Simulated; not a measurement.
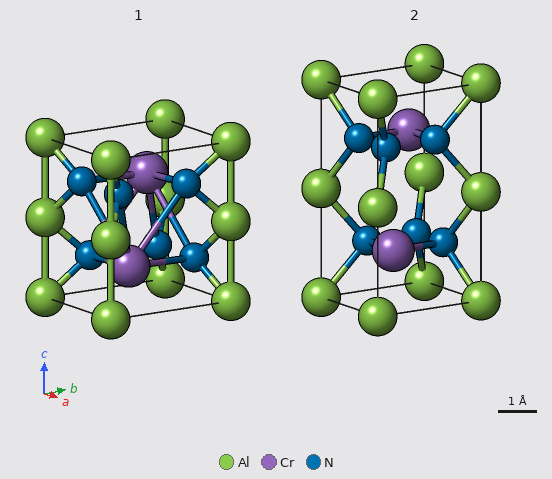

Two geometries of solid AlCrN$_{3}$ (built on the hexagonal perovskite (2H) type) (coarse preliminary run), drawn at one scale. One is the start of a relaxation, the other its converged end. The picture is a ball-and-stick view of the cell of the calculation, seen slightly off an axis.

All numbers below come from DFT PBE, scalar-relativistic, plane waves, PAW. Set-up: plane-wave cutoff 420 eV; k-point mesh 6 × 6 × 4; occupations gaussian; smearing width 0.1 eV; collinear spin; cell and atoms relaxed; force threshold 0.04 eV/Å; at most 70 steps.

Which of the two is the end point?

Structure 2 is the relaxed one. Case: hexagonal perovskite (2H) type (P6_3/mmc, No. 194). The largest moves relative to the cell, 0.22 Å, are those of N atoms. Al and Cr stay in place. The drawn cell changes as follows: a = b 5.087 → 4.377 Å (−13.9 %), c 4.346 → 5.922 Å (+36.3 %); the volume changes by +0.9 %. Among the contacts that change: Al–Al 2.173 → 2.961 Å, Cr–N 2.729 → 3.195 Å, Cr–N 2.550 → 2.190 Å, Al–N 1.684 → 1.987 Å. Among the angles between lasting bonds that change: Al–N–Al 80.4° → 96.3°, N–Al–N 82.8° → 70.6°, N–Al–N 97.2° → 109.4°. The space group stays P6_3/mmc (No. 194). After 11 accepted moves (14 points after the start) the energy has fallen by 1367 meV per atom. Largest force component: 9.6 eV/Å at the start, 0.0016 eV/Å at the end. Pressure: 54.80 GPa at the start and 0.13 GPa at the end. The SCF was repeated 3 times at an unchanged geometry on a basis and grid sized afresh for the cell, which shifted the energy by 70.9 meV per atom at most. The run took 2.9 min on 1 thread of Arm Neoverse V2 (shared host), peak memory 0.47 GiB.
